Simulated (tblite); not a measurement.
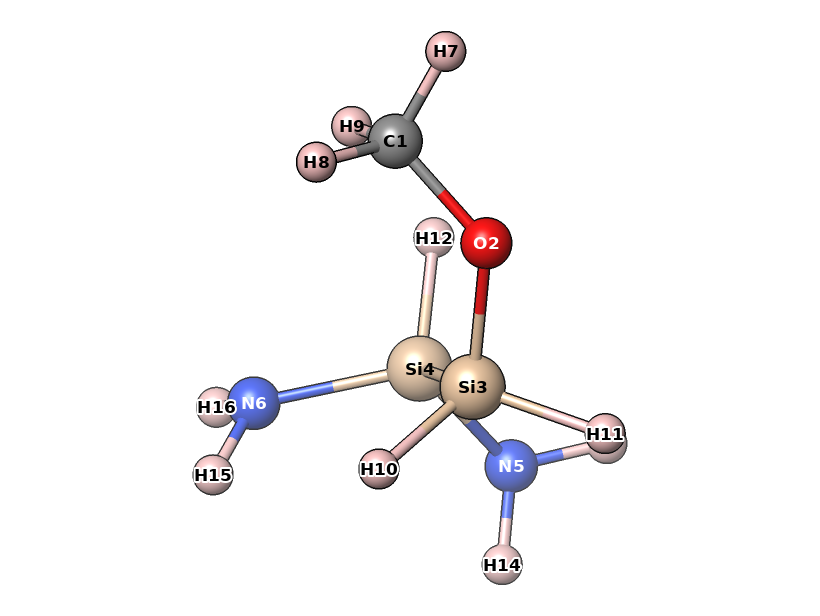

Si4 lies behind Si3. The molecule seen a little off the Si3–Si4 bond, Si3 in front. Depth is shown by fading: the farther an atom, the more it takes the colour of the background. Computed geometry: GFN2-xTB optimisation. A GFN2-xTB frequency run at this geometry shows a minimum.

What is the torsion angle O2–Si3–Si4–N5? The sign is positive where the front bond must turn clockwise to cover the back bond.

Answer. 133°, anticlinal. The bonds about Si3–Si4 are eclipsed.

The GFN2-xTB harmonic vibrations run behind this (16 atoms in its input) took 0.4 s of wall time on one thread of Arm Neoverse V2, with a peak memory of 0.18 GiB. The host was shared with other jobs.
